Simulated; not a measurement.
```sh
dft run in.yaml --threads 2 --pin off --events-out ev --progress --plain --max-ram 4352MiB
```

```yaml
crystal:
  periodic: [false, false, false]
  atoms:
    - {symbol: O, position_ang: [-1.569530, -0.643374, -0.755789]}
    - {symbol: C, position_ang: [-0.166439, -0.449622, -0.666492]}
    - {symbol: Al, position_ang: [0.837372, 0.467492, 0.594174]}
    - {symbol: H, position_ang: [-1.947586, -0.188820, -0.000767]}
    - {symbol: H, position_ang: [0.285223, -0.961116, -1.520076]}
    - {symbol: H, position_ang: [0.111719, 1.213190, 1.848622]}
    - {symbol: H, position_ang: [2.449243, 0.562249, 0.500329]}
basis:
  gaussian: {orbitals: "def2-TZVPPD.json"}
total_charge: -1
hamiltonian: {xc: pbe0, dispersion: d4}
output: {orbitals: {seedname: orbitals}}
```

Describe the molecule in this file.

Formula CH₄AlO⁻. This geometry has Cs symmetry. All atoms lie on one plane. Coordination: 1 O bent; 1 C trigonal planar; 1 Al trigonal planar.

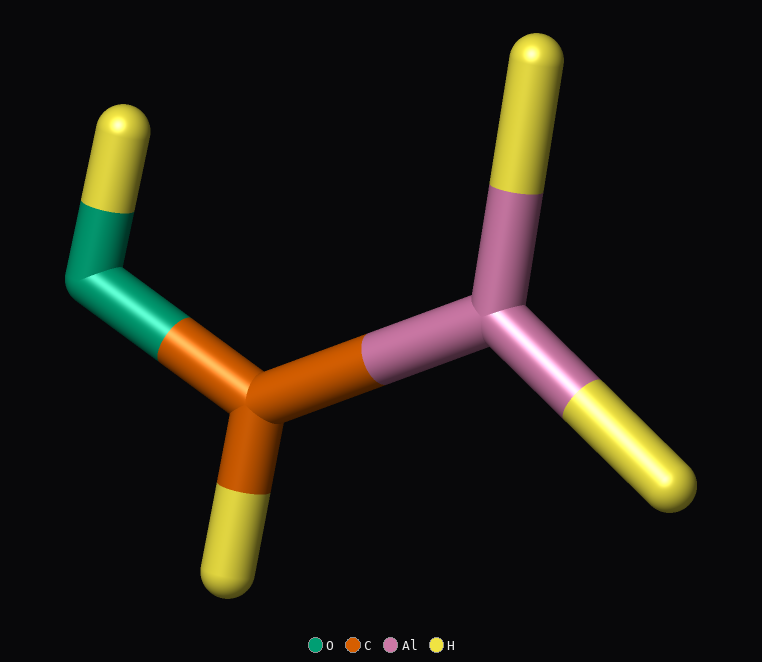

Timing: the PBE0-D4/def2-TZVPPD run behind this (7 atoms in its input) needed 2.8 s of wall time on 2 threads of Arm Neoverse V2. The host was shared with other jobs. The program was a development build.
